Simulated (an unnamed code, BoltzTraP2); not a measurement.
# Ag3SF (invented, antiperovskite type): deformation potentials from strained cells

Wanted: volume and shear deformation potentials of Ag3SF (invented, antiperovskite type), with elastic constants from the same runs. The cell was relaxed beforehand at this level; its volume lies 52.8 % under that of the starting entry.

Method: DFT PBEsol, scalar-relativistic, plane waves, PAW, in the unnamed code.

**1. Set-up**

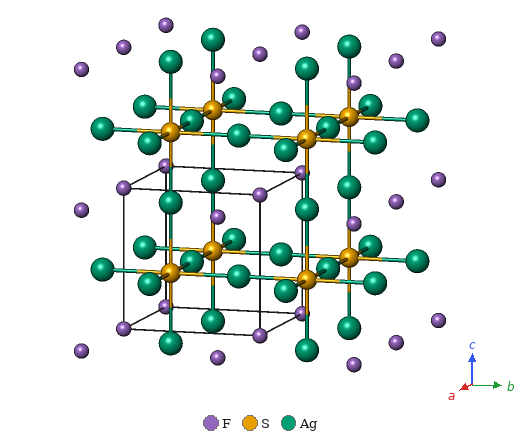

The cell as given, slightly off an axis (fluorine purple, sulfur orange, silver teal). 2×2×2 cells are drawn. Some periodic images of atoms are drawn too.

**2. Tighter thresholds**

The runs that follow take small differences, which need a base closer to rest than an ordinary relaxation gives.

input.yaml reads:

```yaml
crystal:
  lattice:
    - [4.6544384453, 0.0, 0.0]
    - [0.0, 4.6544384453, 0.0]
    - [0.0, 0.0, 4.6544384453]
  atoms:
    - { symbol: F, position: [0.0, 0.0, 0.0] }
    - { symbol: S, position: [0.5, 0.5, 0.5] }
    - { symbol: Ag, position: [0.5, 0.5, 0.0] }
    - { symbol: Ag, position: [0.5, 0.0, 0.5] }
    - { symbol: Ag, position: [0.0, 0.5, 0.5] }
kpoints:
  mp_grid: { grid: [6, 6, 6] }
hamiltonian:
  xc: pbesol
scf:
  occupations: { method: fixed }
output:
  forces: true
  stress: true
  eigenvalues: true
relax:
  adjacent_minimum: "off"
  f_tol: 0.001
  max_steps: 60
  cell: { stress_tol: 0.01 }
```

Command:

```console
$ dft run input.yaml --threads 4 --pin off --max-ram 9216MiB --backend cpu --events-out ev --progress --plain --runs-dir out
```

Numbers of over 12 decimals in the logs are rounded to 6 here.

Log:

```text
Engine: dft, x86_64-unknown-linux-gnu
Pseudopotentials: kind: paw
Pseudopotential: F, paw, valence charge 7, recommended cutoff 420 eV (normal), F.paw
Pseudopotential: S, paw, valence charge 6, recommended cutoff 420 eV (normal), S.paw
Pseudopotential: Ag, paw, valence charge 19, recommended cutoff 420 eV (normal), Ag.paw
Functional definition: PBEsol
  exchange = pbesol_x
[...]
cell:  # Å, volume = 100.8328 Å³
    - [4.6544384453, 0.0, 0.0]
    - [0.0, 4.6544384453, 0.0]
    - [0.0, 0.0, 4.6544384453]
  atoms:
    - { symbol: F, position: [0.0, 0.0, 0.0] }
    - { symbol: S, position: [0.5, 0.5, 0.5] }
    - { symbol: Ag, position: [0.5, 0.5, 0.0] }
    - { symbol: Ag, position: [0.5, 0.0, 0.5] }
    - { symbol: Ag, position: [0.0, 0.5, 0.5] }
[key lines of the parts left out:]
SCF converged after 8 iterations
Free energy (F): -24250.196671 eV
Fermi energy:    8.032881 eV
P = ⅓ Tr σ = -0.0033 GPa (-0.033 kbar)
```

Run time: 3.4 s. Hardware: 4 threads of Intel Xeon Platinum 8259CL at 2.50GHz (Skylake/Cascade Lake), shared host; peak memory 0.51 GiB; 11 s of CPU time.

Little changed from the start: no atom moved by 0.005 Å and no cell edge by 0.1 %.

Numbers from this step:

```
free energy                         : -24250.1967 eV
pressure                            : -0.003285 GPa
energy per atom                     : -4850.0393 eV
volume per atom                     : 20.17 Å³
VBM k                               : 0, -0.5, -0.5
CBM k                               : 0, 0, 0
gap on the ground-state mesh        : 1.598 eV
direct gap on the ground-state mesh : 2.415 eV
```

**3. Curvature at the band edges**

Central differences along 13 directions give the curvature at each extremum. Two step lengths are used, which the caption names.

input.yaml, the sections that differ from step 2:

```yaml
scf:
  occupations: { method: gaussian, width: 0.01 }
  n_extra_bands: 11
output:
  eigenvalues: true
  eigenstates:
    kpoints:
      - [0.0, 0.0, 0.0]
      - [0.005926215, 0.0, 0.0]
      - [0.0, 0.005926215, 0.0]
      - [0.0, 0.0, 0.005926215]
      - [0.004190467, 0.004190467, 0.0]
      - [0.004190467, -0.004190467, 0.0]
      - [0.004190467, 0.0, 0.004190467]
      - [0.004190467, 0.0, -0.004190467]
      [... 151 more points cut here ...]
checkpoint:
  read: start.run
  write: ck
  compress: false
  write_wavefunctions: false
  write_every: 100000
# crystal, kpoints, hamiltonian: as in step 2
# relax: removed
```

Log:

```text
Warning: checkpoint.read: basis.xc_grid differs: saved 2, current 1 (points along each axis for each point of the dense box; where the key is left out runs that use forces, runs that use the stress, dielectric runs by a finite field, finite-displacement phonons, runs of phonons.displacement_patterns under a GGA or a meta-GGA, phonons by method: dfpt, dielectric runs by the response, runs on support functions, runs on [...]
[...]
--- Band table (eV; the first three rows and the last of 20) ---
  k-point 0: bands = [... 31 lower, 5.7608, 7.2155, 7.2155, 7.2155, 9.6309, 11.7558, 11.7558, 15.7684, ... 7 higher]
  k-point 1: bands = [... 31 lower, 5.7771, 7.2176, 7.2540, 7.2540, 10.0249, 11.8192, 11.9269, 15.6584, ... 7 higher]
  k-point 2: bands = [... 31 lower, 6.1774, 7.2164, 7.3252, 7.3252, 10.3863, 11.9747, 12.7646, 15.2650, ... 7 higher]
  k-point 19: bands = [... 31 lower, 6.8149, 7.9939, 7.9939, 7.9939, 11.3680, 11.3680, 11.3680, 15.8021, ... 7 higher]
[key lines of the parts left out:]
SCF converged after 3 iterations
Free energy (F): -24250.196704 eV
Fermi energy:    8.831936 eV
```

Elapsed: 6.5 s, on 4 threads; peak memory 0.66 GiB; 25 s of CPU time.

This step gave:

```yaml
gap: 1.598 eV
least_direct_gap_at_the_extrema: 2.415 eV
```

Principal masses from central differences at 0.008 and 0.03 1/Å; none where several bands meet, where no mass tensor could be fitted or where the gap at the point is too small for a parabola. Band extrema:

```csv
band,point,k1,k2,k3,valleys in the zone,degeneracy,E - E_VBM (eV),direct gap there (eV),m1 (m_e),m2 (m_e),m3 (m_e),DOS mass of one valley (m_e),conductivity mass (m_e),non-parabolicity (1/eV)
conduction,Γ,0,0,0,1,1,1.598,2.415,0.392,0.392,0.392,0.392,0.392,-
conduction,M,0,-0.5,-0.5,3,1,2.45,2.45,0.211,0.211,0.737,0.32,0.277,-
valence,M,0,-0.5,-0.5,3,2,0,2.45,-,-,-,-,-,-
```

The refined gap is 1.598 eV, within a few meV of the value on the ground-state mesh.

**4. Strained cell: uniform, +0.5 %**

Uniform scaling of the cell gives the volume potentials and the stiffness against it.

The cell differs from the one that the last finished run ended in (a 4.654 → 4.678 Å, b 4.654 → 4.678 Å, c 4.654 → 4.678 Å).

input.yaml reads:

```yaml
crystal:
  lattice:
    - [4.6777106375, 0.0, 0.0]
    - [0.0, 4.6777106375, 0.0]
    - [0.0, 0.0, 4.6777106375]
  atoms:
    - { symbol: F, position: [0.0, 0.0, 0.0] }
    - { symbol: S, position: [0.5, 0.5, 0.5] }
    - { symbol: Ag, position: [0.5, 0.5, 0.0] }
    - { symbol: Ag, position: [0.5, 0.0, 0.5] }
    - { symbol: Ag, position: [0.0, 0.5, 0.5] }
kpoints:
  mp_grid: { grid: [6, 6, 6] }
hamiltonian:
  xc: pbesol
scf:
  occupations: { method: gaussian, width: 0.01 }
  n_extra_bands: 8
output:
  forces: true
  stress: true
  eigenvalues: true
  eigenstates:
    kpoints: [[0.0, 0.0, 0.0], [0.0, 0.5, 0.5], [0.5, 0.0, 0.5], [0.5, 0.5, 0.0]]
  write_potential: true
  volumetric_format: npy
```

Log:

```text
[...]
Crystal: 5 atoms, lattice volume = 102.353 Å³
Basis set: ecut = 420 eV, 2007 PW (Γ), exchange–correlation on 64×64×64 points (8 copies of the dense FFT grid, shifted against one another)
Bands: 43, of which v1, the nominal top of the filled ones, is band 35 counted from 1 (34 counted from 0)
Symmetry: 48 space group operations
[...]
k-points: 20 of 216
[...]
k-point 0: bands = [... 31 lower, 5.5536, 7.0355, 7.0355, 7.0355, 9.3383, 11.4951, 11.4951, 15.5021, ... 4 higher]
  k-point 1: bands = [... 31 lower, 5.5736, 7.0321, 7.0723, 7.0723, 9.7357, 11.5578, 11.6675, 15.3937, ... 4 higher]
  k-point 2: bands = [... 31 lower, 5.9675, 7.0214, 7.1399, 7.1399, 10.1139, 11.7110, 12.4921, 15.0075, ... 4 higher]
  k-point 19: bands = [... 31 lower, 6.6483, 7.7519, 7.7519, 7.7519, 11.1637, 11.1637, 11.1637, 15.4671, ... 4 higher]
[key lines of the parts left out:]
SCF converged after 8 iterations
Free energy (F): -24250.192335 eV
Fermi energy:    8.575517 eV
P = ⅓ Tr σ = -0.8944 GPa (-8.944 kbar)
```

The job ended after 1.9 s (4 threads; peak memory 0.5 GiB; 6.2 s of CPU time).

From the run's Fermi level; bands 1 to 35 are filled. Levels at the listed points:

```csv
k1,k2,k3,band 33 (eV),band 34 (eV),band 35 (eV),band 36 (eV),band 37 (eV),band 38 (eV)
0,0,0,-1.54,-1.54,-1.54,0.7628,2.92,2.92
0,0.5,0.5,-1.286,-0.7629,-0.7629,1.719,1.795,5.584
0.5,0,0.5,-1.286,-0.7629,-0.7629,1.719,1.795,5.584
0.5,0.5,0,-1.286,-0.7629,-0.7629,1.719,1.795,5.584
```

The pressure is -0.89 GPa.

The run ends at a pressure of -0.89 GPa.

**5. Strained cell: uniform, -0.5 %**

The opposite sign, so that central differences cancel the even orders.

The cell differs from the one that the last finished run ended in (a 4.678 → 4.631 Å, b 4.678 → 4.631 Å, c 4.678 → 4.631 Å).

input.yaml, as its differences from that of step 4:

```diff
@@ -2,5 +2,5 @@
   lattice:
-    - [4.6777106375, 0.0, 0.0]
-    - [0.0, 4.6777106375, 0.0]
-    - [0.0, 0.0, 4.6777106375]
+    - [4.6311662531, 0.0, 0.0]
+    - [0.0, 4.6311662531, 0.0]
+    - [0.0, 0.0, 4.6311662531]
   atoms:
```

Log:

```text
[...]
Crystal: 5 atoms, lattice volume = 99.328 Å³
Basis set: ecut = 420 eV, 1935 PW (Γ), exchange–correlation on 64×64×64 points (8 copies of the dense FFT grid, shifted against one another)
Bands: 43, of which v1, the nominal top of the filled ones, is band 35 counted from 1 (34 counted from 0)
Symmetry: 48 space group operations
[...]
k-points: 20 of 216
[...]
k-point 0: bands = [... 31 lower, 5.9722, 7.3987, 7.3987, 7.3987, 9.9310, 12.0221, 12.0221, 16.0401, ... 4 higher]
  k-point 1: bands = [... 31 lower, 5.9850, 7.4072, 7.4398, 7.4398, 10.3214, 12.0862, 12.1918, 15.9286, ... 4 higher]
  k-point 2: bands = [... 31 lower, 6.3920, 7.4161, 7.5147, 7.5147, 10.6650, 12.2441, 13.0430, 15.5283, ... 4 higher]
  k-point 19: bands = [... 31 lower, 6.9841, 8.2413, 8.2413, 8.2413, 11.5765, 11.5765, 11.5765, 16.1441, ... 4 higher]
[key lines of the parts left out:]
SCF converged after 8 iterations
Free energy (F): -24250.192334 eV
Fermi energy:    9.094618 eV
P = ⅓ Tr σ = 0.9672 GPa (9.672 kbar)
```

Elapsed: 2.2 s, on 4 threads; peak memory 0.5 GiB.

From the run's Fermi level; bands 1 to 35 are filled. Levels at the listed points:

```csv
k1,k2,k3,band 33 (eV),band 34 (eV),band 35 (eV),band 36 (eV),band 37 (eV),band 38 (eV)
0,0,0,-1.696,-1.696,-1.696,0.8363,2.928,2.928
0,0.5,0.5,-1.418,-0.8364,-0.8364,1.58,1.776,5.657
0.5,0,0.5,-1.418,-0.8364,-0.8364,1.58,1.776,5.657
0.5,0.5,0,-1.418,-0.8364,-0.8364,1.58,1.776,5.657
```

The pressure is 0.97 GPa.

The run ends at a pressure of 0.97 GPa.

**6. Strained cell: along z, +0.5 %**

A stretch along z lowers the symmetry: it can split degenerate edges and shift valleys on the z axis against those on x and y.

The cell differs from the one that the last finished run ended in (a 4.631 → 4.654 Å, b 4.631 → 4.654 Å, c 4.631 → 4.678 Å).

input.yaml, as its differences from that of step 5:

```diff
@@ -2,5 +2,5 @@
   lattice:
-    - [4.6311662531, 0.0, 0.0]
-    - [0.0, 4.6311662531, 0.0]
-    - [0.0, 0.0, 4.6311662531]
+    - [4.6544384453, 0.0, 0.0]
+    - [0.0, 4.6544384453, 0.0]
+    - [0.0, 0.0, 4.6777106375]
   atoms:
```

Log:

```text
[...]
Crystal: 5 atoms, lattice volume = 101.337 Å³
Basis set: ecut = 420 eV, 1935 PW (Γ), exchange–correlation on 64×64×64 points (8 copies of the dense FFT grid, shifted against one another)
Bands: 43, of which v1, the nominal top of the filled ones, is band 35 counted from 1 (34 counted from 0)
Symmetry: 16 space group operations
[...]
k-points: 40 of 216
[...]
k-point 0: bands = [... 31 lower, 5.6914, 7.1548, 7.1555, 7.1555, 9.5328, 11.6483, 11.6888, 15.6555, ... 4 higher]
  k-point 1: bands = [... 31 lower, 5.7095, 7.1558, 7.1924, 7.1924, 9.9260, 11.7504, 11.8141, 15.5828, ... 4 higher]
  k-point 2: bands = [... 31 lower, 6.0989, 7.1535, 7.2607, 7.2607, 10.2974, 11.9011, 12.6364, 15.1996, ... 4 higher]
  k-point 39: bands = [... 31 lower, 6.7604, 7.9100, 7.9100, 7.9187, 11.2737, 11.3124, 11.3124, 15.6230, ... 4 higher]
[key lines of the parts left out:]
SCF converged after 8 iterations
Free energy (F): -24250.195609 eV
Fermi energy:    8.749252 eV
P = ⅓ Tr σ = -0.3049 GPa (-3.049 kbar)
```

The job ended after 3 s (4 threads; peak memory 0.55 GiB; 10 s of CPU time).

From the run's Fermi level; bands 1 to 35 are filled. Levels at the listed points:

```csv
k1,k2,k3,band 33 (eV),band 34 (eV),band 35 (eV),band 36 (eV),band 37 (eV),band 38 (eV)
0,0,0,-1.594,-1.594,-1.594,0.7835,2.899,2.939
0,0.5,0.5,-1.332,-0.7972,-0.7836,1.68,1.792,5.576
0.5,0,0.5,-1.332,-0.7972,-0.7836,1.68,1.792,5.576
0.5,0.5,0,-1.335,-0.7904,-0.7904,1.652,1.773,5.627
```

At this level the gap is 1.57 eV on the k-mesh of the self-consistent run, which can miss the band edges.

**7. Strained cell: along z, -0.5 %**

The opposite sign, so that central differences cancel the even orders.

The cell differs from the one that the last finished run ended in (c 4.678 → 4.631 Å).

input.yaml, as its differences from that of step 6:

```diff
@@ -4,3 +4,3 @@
     - [0.0, 4.6544384453, 0.0]
-    - [0.0, 0.0, 4.6777106375]
+    - [0.0, 0.0, 4.6311662531]
   atoms:
```

Log:

```text
[...]
Crystal: 5 atoms, lattice volume = 100.329 Å³
Basis set: ecut = 420 eV, 1935 PW (Γ), exchange–correlation on 64×64×64 points (8 copies of the dense FFT grid, shifted against one another)
Bands: 43, of which v1, the nominal top of the filled ones, is band 35 counted from 1 (34 counted from 0)
Symmetry: 16 space group operations
[...]
k-points: 40 of 216
[...]
k-point 0: bands = [... 31 lower, 5.8309, 7.2759, 7.2759, 7.2768, 9.7303, 11.8234, 11.8649, 15.8465, ... 4 higher]
  k-point 1: bands = [... 31 lower, 5.8456, 7.2802, 7.3163, 7.3163, 10.1249, 11.8885, 12.0415, 15.7349, ... 4 higher]
  k-point 2: bands = [... 31 lower, 6.2569, 7.2802, 7.3905, 7.3905, 10.4762, 12.0492, 12.8941, 15.3314, ... 4 higher]
  k-point 39: bands = [... 31 lower, 6.8718, 8.0701, 8.0789, 8.0789, 11.4241, 11.4241, 11.4630, 15.8816, ... 4 higher]
[key lines of the parts left out:]
SCF converged after 8 iterations
Free energy (F): -24250.195597 eV
Fermi energy:    8.922444 eV
P = ⅓ Tr σ = 0.3153 GPa (3.153 kbar)
```

Elapsed: 2.9 s, on 4 threads; peak memory 0.54 GiB; 10 s of CPU time.

From the run's Fermi level; bands 1 to 35 are filled. Levels at the listed points:

```csv
k1,k2,k3,band 33 (eV),band 34 (eV),band 35 (eV),band 36 (eV),band 37 (eV),band 38 (eV)
0,0,0,-1.647,-1.647,-1.646,0.8078,2.901,2.942
0,0.5,0.5,-1.378,-0.8219,-0.8079,1.614,1.772,5.622
0.5,0,0.5,-1.378,-0.8219,-0.8079,1.614,1.772,5.622
0.5,0.5,0,-1.375,-0.8151,-0.8151,1.643,1.793,5.607
```

The run ends at a pressure of 0.32 GPa.

**8. Strained cell: shear along [111], +0.5 %**

A shear along [111] gives the trigonal potential and C44.

The cell differs from the one that the last finished run ended in (c 4.631 → 4.655 Å, α 90.0 → 89.4°, β 90.0 → 89.4°, γ 90.0 → 89.4°).

input.yaml, as its differences from that of step 7:

```diff
@@ -2,5 +2,5 @@
   lattice:
-    - [4.6544384453, 0.0, 0.0]
-    - [0.0, 4.6544384453, 0.0]
-    - [0.0, 0.0, 4.6311662531]
+    - [4.6544384453, 0.0232721922, 0.0232721922]
+    - [0.0232721922, 4.6544384453, 0.0232721922]
+    - [0.0232721922, 0.0232721922, 4.6544384453]
   atoms:
```

Log:

```text
[...]
Crystal: 5 atoms, lattice volume = 100.825 Å³
Basis set: ecut = 420 eV, 1959 PW (Γ), exchange–correlation on 64×64×64 points (8 copies of the dense FFT grid, shifted against one another)
Bands: 43, of which v1, the nominal top of the filled ones, is band 35 counted from 1 (34 counted from 0)
Symmetry: 12 space group operations
[...]
k-points: 32 of 216
[...]
k-point 0: bands = [... 31 lower, 5.7633, 7.2148, 7.2148, 7.2175, 9.6314, 11.7584, 11.7584, 15.6484, ... 4 higher]
  k-point 1: bands = [... 31 lower, 5.7830, 7.2181, 7.2526, 7.2563, 10.0255, 11.8216, 11.9285, 15.5895, ... 4 higher]
  k-point 2: bands = [... 31 lower, 6.1849, 7.2170, 7.3216, 7.3297, 10.3869, 11.9766, 12.7650, 15.2468, ... 4 higher]
  k-point 31: bands = [... 31 lower, 6.8167, 7.9488, 8.0181, 8.0181, 11.2963, 11.4061, 11.4061, 15.7411, ... 4 higher]
[key lines of the parts left out:]
SCF converged after 8 iterations
Free energy (F): -24250.197279 eV
Fermi energy:    8.836156 eV
P = ⅓ Tr σ = -0.0036 GPa (-0.036 kbar)
```

Run time: 2.4 s. Hardware: 4 threads; peak memory 0.53 GiB.

(Part 1 of 2 ends here.)

[Launcher and loader lines and one remark on files are left out of these logs.]

[Logs are printed without paths, hosts, clocks, repeated set-up lines and the standing remarks that a program may print on its own settings, such as how far it seeks lower states.]

[Hosts, paths, dates, database ids (printed as entryN), source tags and the programs' standing remarks are cut or masked in the printed files.]
